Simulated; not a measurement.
ZrCl4F: geometry relaxation

ZrCl4F, multiplicity 2, computed with UHF/def2-SVP.

The input holds or restrains some coordinates. It belongs to a series of runs on one base structure; here: pulled along the bonds that form and break, towards end B.

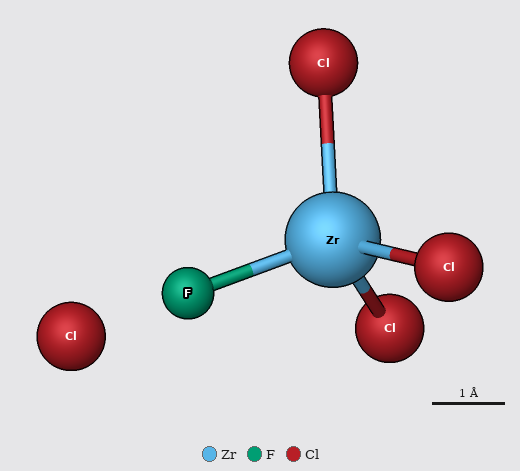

*The starting structure (ball-and-stick view, seen at a tilt). Sticks mark near contacts.*

Bond lengths as drawn: Cl–Zr 2.52 Å and F–Zr 2.23 Å.

Input file
```yaml
crystal:
  periodic: [false, false, false]
  atoms:
    - { symbol: Zr, position_ang: [0.0, 0.0, 0.0] }
    - { symbol: F, position_ang: [0.0, 0.0, 2.23] }
    - { symbol: Cl, position_ang: [2.3764, 0.0, -0.8392] }
    - { symbol: Cl, position_ang: [-1.1869, 2.0563, -0.8392] }
    - { symbol: Cl, position_ang: [-1.1869, -2.0563, -0.8392] }
    - { symbol: Cl, position_ang: [0.0, 0.0, 4.03] }
magnetization:
  spin_polarized: true
  initial_magnetization: 1
basis:
  gaussian: { orbitals: def2-SVP }
hamiltonian:
  xc: hf
relax:
  f_tol: 0.15
  max_steps: 25
  restrain:
    - { distance: [1, 5], at: 1.5, k: 30.0 }
    - { distance: [0, 1], at: 3.18, k: 30.0 }
output:
  orbitals: {}
```

Launch command:
```bash
dft run input.yaml --threads 4 --pin off --max-ram 5120MiB --backend cpu --events-out ev --progress --plain --runs-dir out
```

Output
```
The last accepted step is kept in [file] (removed where the run ends without a failure and the disk answers)
Engine: dft, aarch64-unknown-linux-gnu
Functional definition: HF
  exchange = exact_x
  correlation = 0
1163 factors; integrals over basis functions are off by at most 3.7e-4 eV
mean field evaluation 1: about -53967.0546 eV, gradient 2.8e1 eV
mean field evaluation 2: about -53967.1795 eV, gradient 2.8e1 eV
mean field evaluation 4: about -53972.7853 eV, gradient 2.7e0 eV
mean field evaluation 8: about -53972.9209 eV, gradient 2.8e-1 eV
mean field evaluation 16: about -53972.9220 eV, gradient 1.7e-5 eV
mean field evaluation 32: about -53966.3697 eV, gradient 2.2e1 eV
mean field evaluation 64: about -53969.6173 eV, gradient 9.2e0 eV
mean field evaluation 96: about -53970.4519 eV, gradient 1.2e1 eV
mean field evaluation 128: about -53970.4884 eV, gradient 6.7e-1 eV
mean field -53972.92197636 eV, -1983.4682984707 hartree, gradient 1.7e-5 eV, S^2 0.757908; 0 other end points of the search recorded, 0 dependent functions left out
the calculation of the forces begins
reference -53972.92197636 eV, -1983.4682984707 hartree; 45, 44 occupied and 72, 73 virtual orbitals, 1163 factors
relax step   1: F+E_penalty+E_count = -53972.92197636 eV  Δ(F+E_penalty+E_count) = +0.000e0 eV  max|allowed force component| = 1.187e1 eV/Å  E_restraint = 14.88750000 eV  max|allowed force component, restraints' pulls added| = 2.726e1 eV/Å  Δτ_max = 0.0000 Å  (167 SCF iters, accepted)
  distance F 1 - Cl 5 = 1.8000 Å
  distance Zr 0 - F 1 = 2.2300 Å
these checks for a lower state are left out or cut short: starts, cluster_reference, orbital_swaps, neighbouring_geometries, increment
1163 factors; integrals over basis functions are off by at most 3.5e-4 eV
mean field -53972.14493880 eV, -1983.4397428672 hartree, gradient 2.2e-5 eV, S^2 0.824407; 0 other end points of the search recorded, 0 dependent functions left out
the calculation of the forces begins
reference -53972.14493880 eV, -1983.4397428672 hartree; 45, 44 occupied and 72, 73 virtual orbitals, 1163 factors
relax step   2: F+E_penalty+E_count = -53972.14493880 eV  Δ(F+E_penalty+E_count) = +7.770e-1 eV  max|allowed force component| = 1.070e0 eV/Å  E_restraint = 6.88736576 eV  max|allowed force component, restraints' pulls added| = 2.570e1 eV/Å  Δτ_max = 0.1945 Å  (103 SCF iters, accepted)
  distance F 1 - Cl 5 = 1.7330 Å
  distance Zr 0 - F 1 = 2.5437 Å
these checks for a lower state are left out or cut short: starts, cluster_reference, orbital_swaps, neighbouring_geometries, increment
1163 factors; integrals over basis functions are off by at most 1.0e-3 eV
mean field -53971.99820801 eV, -1983.4343506102 hartree, gradient 1.7e-5 eV, S^2 0.754457; 0 other end points of the search recorded, 0 dependent functions left out
the calculation of the forces begins
reference -53971.99820801 eV, -1983.4343506102 hartree; 45, 44 occupied and 72, 73 virtual orbitals, 1163 factors
relax step   3: F+E_penalty+E_count = -53971.99820801 eV  Δ(F+E_penalty+E_count) = +1.467e-1 eV  max|allowed force component| = 6.712e0 eV/Å  E_restraint = 1.11086784 eV  max|allowed force component, restraints' pulls added| = 9.142e0 eV/Å  Δτ_max = 0.1979 Å  (72 SCF iters, accepted)
  distance F 1 - Cl 5 = 1.4925 Å
  distance Zr 0 - F 1 = 2.9080 Å
these checks for a lower state are left out or cut short: starts, cluster_reference, orbital_swaps, neighbouring_geometries, increment
1163 factors; integrals over basis functions are off by at most 8.4e-4 eV
mean field evaluation 160: about -53972.3459 eV, gradient 1.1e-5 eV
mean field -53972.34588567 eV, -1983.4471275285 hartree, gradient 2.7e-5 eV, S^2 0.754728; 0 other end points of the search recorded, 0 dependent functions left out
the calculation of the forces begins
reference -53972.34588567 eV, -1983.4471275285 hartree; 45, 44 occupied and 72, 73 virtual orbitals, 1163 factors
relax step   4: F+E_penalty+E_count = -53972.34588567 eV  Δ(F+E_penalty+E_count) = -3.477e-1 eV  max|allowed force component| = 2.984e0 eV/Å  E_restraint = 0.06427230 eV  max|allowed force component, restraints' pulls added| = 1.745e0 eV/Å  Δτ_max = 0.1994 Å  (70 SCF iters, accepted)
  distance F 1 - Cl 5 = 1.5522 Å
  distance Zr 0 - F 1 = 3.1405 Å
these checks for a lower state are left out or cut short: starts, cluster_reference, orbital_swaps, neighbouring_geometries, increment
1163 factors; integrals over basis functions are off by at most 8.0e-4 eV
mean field -53972.47673693 eV, -1983.4519362233 hartree, gradient 1.2e-5 eV, S^2 0.754850; 0 other end points of the search recorded, 0 dependent functions left out
the calculation of the forces begins
reference -53972.47673693 eV, -1983.4519362233 hartree; 45, 44 occupied and 72, 73 virtual orbitals, 1163 factors
relax step   5: F+E_penalty+E_count = -53972.47673693 eV  Δ(F+E_penalty+E_count) = -1.309e-1 eV  max|allowed force component| = 2.419e0 eV/Å  E_restraint = 0.05892549 eV  max|allowed force component, restraints' pulls added| = 5.396e-1 eV/Å  Δτ_max = 0.0915 Å  (70 SCF iters, accepted)
  distance F 1 - Cl 5 = 1.5627 Å
  distance Zr 0 - F 1 = 3.1782 Å
these checks for a lower state are left out or cut short: starts, cluster_reference, orbital_swaps, neighbouring_geometries, increment
1163 factors; integrals over basis functions are off by at most 7.8e-4 eV
mean field -53972.49999121 eV, -1983.4527908025 hartree, gradient 2.4e-5 eV, S^2 0.754894; 0 other end points of the search recorded, 0 dependent functions left out
the calculation of the forces begins
reference -53972.49999121 eV, -1983.4527908025 hartree; 45, 44 occupied and 72, 73 virtual orbitals, 1163 factors
relax step   6: F+E_penalty+E_count = -53972.49999121 eV  Δ(F+E_penalty+E_count) = -2.325e-2 eV  max|allowed force component| = 2.123e0 eV/Å  E_restraint = 0.07068096 eV  max|allowed force component, restraints' pulls added| = 6.448e-2 eV/Å  Δτ_max = 0.0484 Å  (72 SCF iters, accepted)
  distance F 1 - Cl 5 = 1.5686 Å
  distance Zr 0 - F 1 = 3.1797 Å
1163 factors; integrals over basis functions are off by at most 7.8e-4 eV
mean field evaluation 192: about -53972.4520 eV, gradient 1.0e0 eV
mean field evaluation 224: about -53972.2626 eV, gradient 6.7e-1 eV
mean field evaluation 256: about -53971.8251 eV, gradient 6.2e-1 eV
mean field evaluation 288: about -53972.4442 eV, gradient 1.1e0 eV
mean field evaluation 320: about -53972.5000 eV, gradient 3.3e-2 eV
```

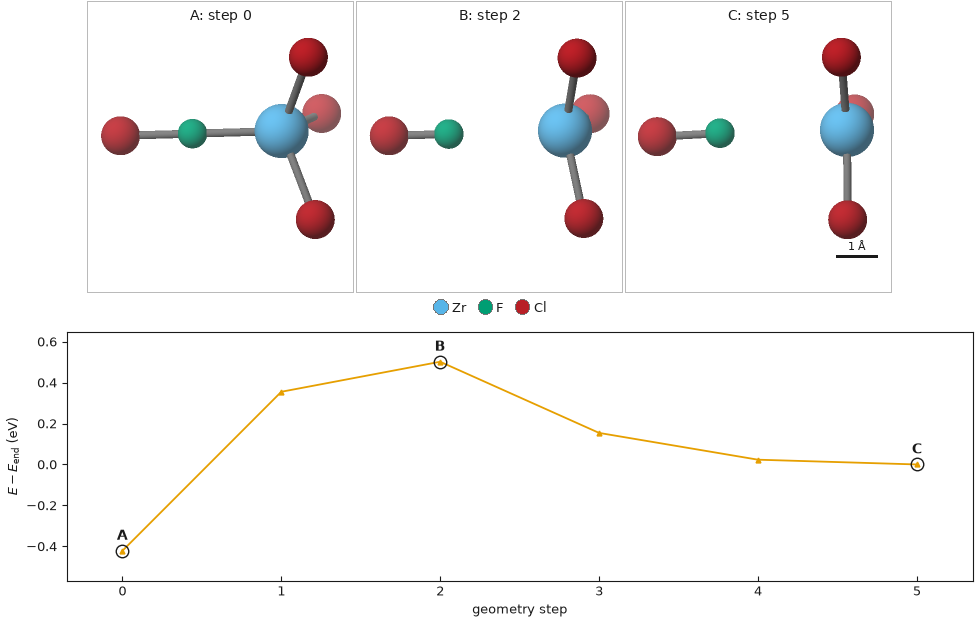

*Frames of the restrained relaxation (ball-and-stick view, seen at a tilt) above the curves, on which the letters mark them (the first geometry is step 0 here and step 1 in the log).*

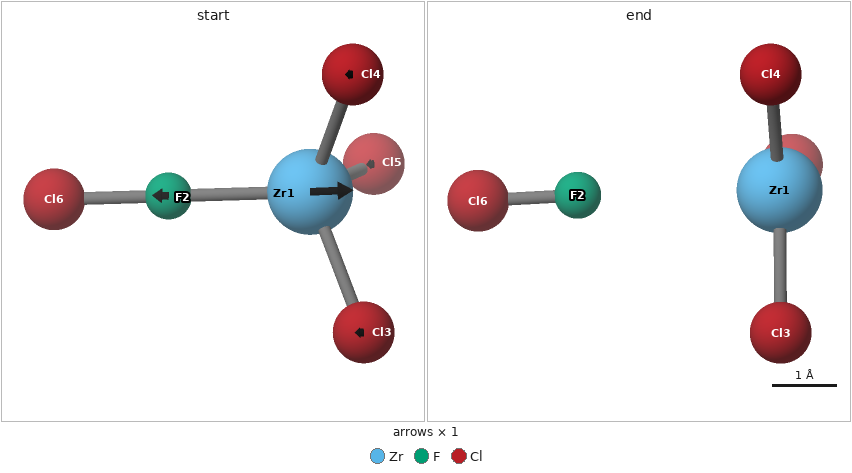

*Before (left) and after (right) the restrained relaxation, at one scale (ball-and-stick view, seen at a tilt). The black arrows give the displacements, at true length.*

The energy rises by 0.422 eV in 5 geometry steps. Largest force component: 12 eV/Å at the start, 2.1 eV/Å at the end. The atom that moves furthest after the best rigid fit is Zr1 (0.69 Å). By element the largest moves are Zr 0.69 Å, F 0.26 Å, Cl 0.14 Å. Among the contacts that change: Zr1–F2 2.230 → 3.180 Å, F2–Cl6 1.800 → 1.569 Å, Zr1–Cl3 2.520 → 2.384 Å. Bonds break: Zr1–F2 (2.23 → 3.18 Å). Among the angles that change: Cl4–Zr1–Cl5 109.5° → 120.8°, Cl3–Zr1–Cl4 109.5° → 119.6°. (Atoms are counted from 1 in the order of the input.)

```
mean field -53972.49999121 eV, -1983.4527908025 hartree, gradient 2.4e-5 eV, S^2 0.754894; 4 other end points of the search recorded, 0 dependent functions left out
the calculation of the forces begins
reference -53972.49999121 eV, -1983.4527908025 hartree; 45, 44 occupied and 72, 73 virtual orbitals, 1163 factors
Total energy: -53972.49999121 eV, -1983.4527908025 hartree
Atom 0 at    -0.007498    -0.000000    -0.685579 Å, force     0.035938    -0.000000    -0.020954 eV/Å
Atom 1 at    -0.020030    -0.000000     2.494095 Å, force    -0.057325    -0.000000    -2.104583 eV/Å
Atom 2 at     2.376944     0.000000    -0.698041 Å, force    -0.035985     0.000000     0.001143 eV/Å
Atom 3 at    -1.184529     2.073477    -0.715122 Å, force    -0.000010    -0.028351     0.000676 eV/Å
Atom 4 at    -1.184529    -2.073477    -0.715122 Å, force    -0.000010     0.028351     0.000676 eV/Å
Atom 5 at     0.022242     0.000000     4.062169 Å, force     0.057392     0.000000     2.123042 eV/Å
Dipole moment:    -0.004857     0.000000     0.479222 e Å
```

Trajectory as extended XYZ (Å, eV, eV/Å), 6 frames, from step=1 to step=6
```
6
Properties=species:S:1:pos:R:3:forces:R:3 step=1 energy=-53972.92198
Zr    0.0000    0.0000    0.0000    0.0148   0.0000   1.2363
F     0.0000    0.0000    2.2300   -0.0005   0.0000 -11.8669
Cl    2.3764    0.0000   -0.8392   -2.4784   0.0000   0.8929
Cl   -1.1869    2.0563   -0.8392    1.2321  -2.1352   0.8893
Cl   -1.1869   -2.0563   -0.8392    1.2321   2.1352   0.8893
Cl    0.0000    0.0000    4.0300    0.0000   0.0000   7.9592
6
Properties=species:S:1:pos:R:3:forces:R:3 step=2 energy=-53972.14494
Zr    0.0002    0.0000   -0.1945    0.0179   0.0000  -1.0700
F     0.0000    0.0000    2.3492   -0.0002   0.0000  -0.3809
Cl    2.3505    0.0000   -0.8315   -0.7283   0.0000   0.4423
Cl   -1.1740    2.0340   -0.8315    0.3552  -0.6159   0.4376
Cl   -1.1740   -2.0340   -0.8315    0.3552   0.6159   0.4376
Cl    0.0000    0.0000    4.0822    0.0002   0.0000   0.1334
6
Properties=species:S:1:pos:R:3:forces:R:3 step=3 energy=-53971.99821
Zr    0.0004    0.0000   -0.3608    0.0150   0.0000  -0.9811
F     0.0000    0.0000    2.5471   -0.0001   0.0000  -6.4450
Cl    2.3480    0.0000   -0.8278   -0.0715   0.0000   0.2400
Cl   -1.1729    2.0320   -0.8279    0.0282  -0.0492   0.2370
Cl   -1.1729   -2.0320   -0.8279    0.0282   0.0492   0.2370
Cl    0.0000    0.0000    4.0396    0.0001   0.0000   6.7121
6
Properties=species:S:1:pos:R:3:forces:R:3 step=4 energy=-53972.34589
Zr    0.0008    0.0000   -0.5602    0.0015   0.0000  -0.5614
F    -0.0005    0.0000    2.5803   -0.0013   0.0000  -2.9610
Cl    2.4321    0.0000   -0.8033   -0.8484   0.0000   0.1795
Cl   -1.2151    2.1051   -0.8034    0.4235  -0.7325   0.1793
Cl   -1.2151   -2.1051   -0.8034    0.4235   0.7325   0.1793
Cl    0.0003    0.0000    4.1325    0.0014   0.0000   2.9843
6
Properties=species:S:1:pos:R:3:forces:R:3 step=5 energy=-53972.47674
Zr    0.0017    0.0000   -0.6517   -0.0032   0.0000  -0.1323
F    -0.0115    0.0000    2.5265   -0.0287   0.0000  -2.4023
Cl    2.4001    0.0000   -0.7405   -0.2658   0.0000   0.0390
Cl   -1.1977    2.0771   -0.7405    0.1342  -0.2316   0.0383
Cl   -1.1977   -2.0771   -0.7405    0.1342   0.2316   0.0383
Cl    0.0077    0.0000    4.0890    0.0294   0.0000   2.4190
6
Properties=species:S:1:pos:R:3:forces:R:3 step=6 energy=-53972.49999
Zr   -0.0075    0.0000   -0.6856    0.0359   0.0000  -0.0210
F    -0.0200    0.0000    2.4941   -0.0573   0.0000  -2.1046
Cl    2.3769    0.0000   -0.6980   -0.0360   0.0000   0.0011
Cl   -1.1845    2.0735   -0.7151    0.0000  -0.0284   0.0007
Cl   -1.1845   -2.0735   -0.7151    0.0000   0.0284   0.0007
Cl    0.0222    0.0000    4.0622    0.0574   0.0000   2.1230
```

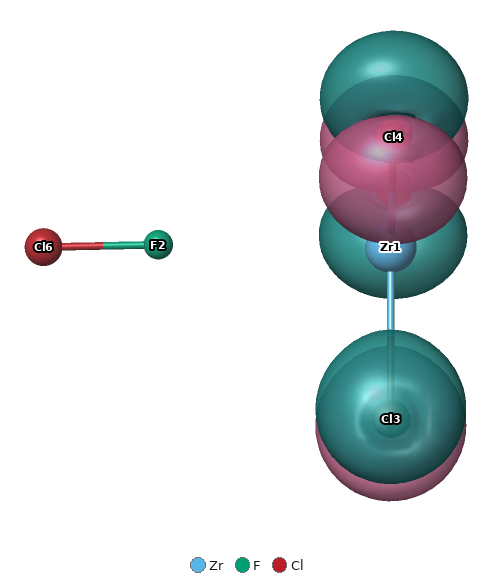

*One frontier orbital at ±0.1 Å⁻³ᐟ² (teal and pink are the two phases), seen from the side.*

The HOMO (β), at −12.47 eV.

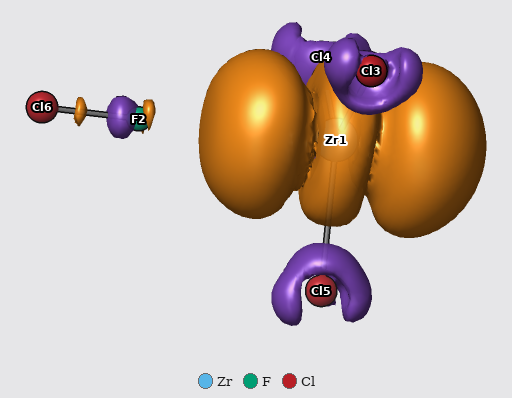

*Isosurfaces of the spin density at +0.008 (orange) and −0.008 e/Å³ (purple), seen at a tilt.*

The unpaired spin (1 electron) lies mostly on Zr1 (about 1.0), in electrons by Hirshfeld's partition.

Key numbers

| quantity | value |
| --- | --- |
| outcome | converged under the restraints of the input |
| total energy | −53972.5000 eV |
| mean-field energy | −53972.5000 eV |
| ⟨S²⟩ | 0.755 |
| largest force (length of the vector) at the end, held atoms and coordinates included | 2.124 eV/Å |
| hardware | 4 threads of Arm Neoverse V1, 24 GiB of memory available, shared host |
| wall time | 25 s (CPU time 92 s) |
| peak memory | 0.59 GiB |
